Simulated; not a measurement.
CFGaSi (charge +1, doublet)

Input file:

```
crystal:
  periodic: [false, false, false]
  atoms:
    - symbol: C
      position_ang: [-1.639114, 0.289088, -0.108650]
    - symbol: F
      position_ang: [-2.339053, 2.271297, 2.264734]
    - symbol: Ga
      position_ang: [-0.092316, -0.879656, -0.247730]
    - symbol: Si
      position_ang: [-1.661716, 1.202344, 1.318081]
basis:
  gaussian: {orbitals: def2-TZVPD}
total_charge: 1
magnetization: {spin_polarized: true, initial_magnetization: 1}
hamiltonian: {xc: {name: PBE0}}
output: {forces: true, orbitals: {seedname: orbitals}}
```

Launched as:

```sh
dft run input.yaml --threads 1 --pin off --max-ram 2610MiB --events-out events.jsonl --progress --plain --runs-dir runs
```

Geometry: B3LYP-D3(BJ)/def2-SVP.

All numbers below come from isolated molecule in a Gaussian basis; Kohn-Sham density functional theory, functional PBE0.

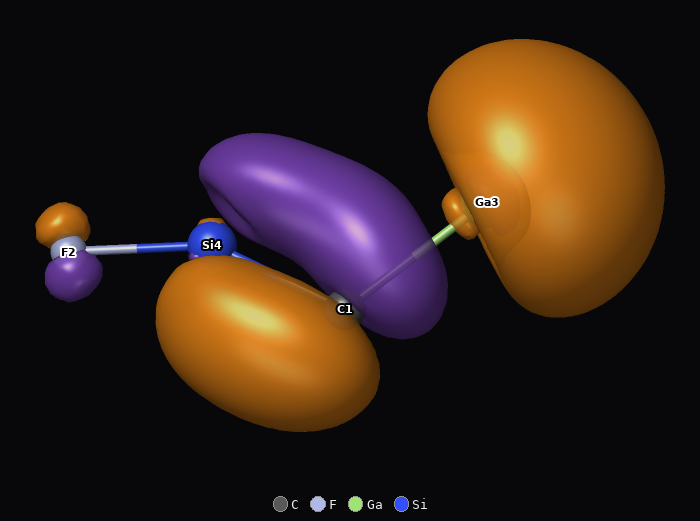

Figure 1. One frontier orbital at ±0.1 Å⁻³ᐟ² (orange and purple are the two phases), seen at a tilt.

Which orbital is it: HOMO (α) or LUMO (α)?

Answer. The HOMO (α), at −12.90 eV. Its weight (Hirshfeld) is mainly on Ga3 (about 55 %), C1 (about 30 %) and Si4 (about 15 %); it is symmetric in the molecular plane (an in-plane orbital: σ, lone-pair or in-plane π type).

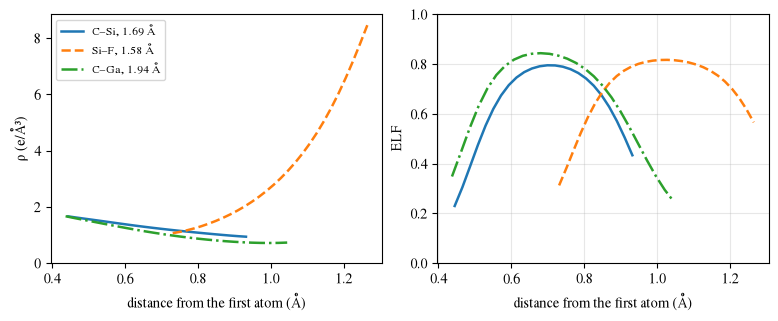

Figure 2. Electron density and electron localisation function along straight lines between neighbouring atoms. The curves leave out the atomic cores.

What can be read from the curves?

Answer. C–Si (1.69 Å): ρ at the midpoint is about 1 e/Å³; the ELF peaks at about 0.80 between the atoms; localised, covalent bonding.
Si–F (1.58 Å): ρ is about 1.2 e/Å³ halfway; the ELF peaks at about 0.80 in the valence shell of F, 0.6 Å from its nucleus, and is about 0.50 at the midpoint.
C–Ga (1.94 Å): the density is about 0.72 e/Å³ at the midpoint; the ELF peaks at about 0.85 in the valence shell of C, 0.7 Å from its nucleus, and is about 0.40 at the midpoint.

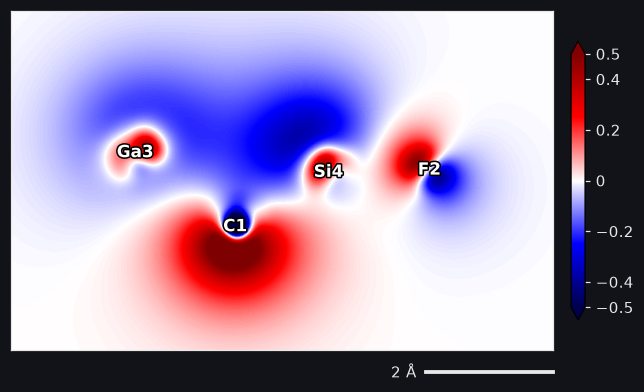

Figure 3. The HOMO−1 (β) on the molecular plane (values in Å⁻³ᐟ²; the overall sign is arbitrary).

What is the character of this orbital?

Answer. It lies mainly on C1 (about 40 %), Si4 (about 30 %) and Ga3 (about 25 %); it is symmetric in the molecular plane (an in-plane orbital: σ, lone-pair or in-plane π type). Its energy is −13.91 eV.

The run behind this (4 atoms in its input) took 69 s on one thread of Intel Xeon at 2.5 GHz (Skylake/Cascade Lake). The host was shared with other jobs. The program was a development build.
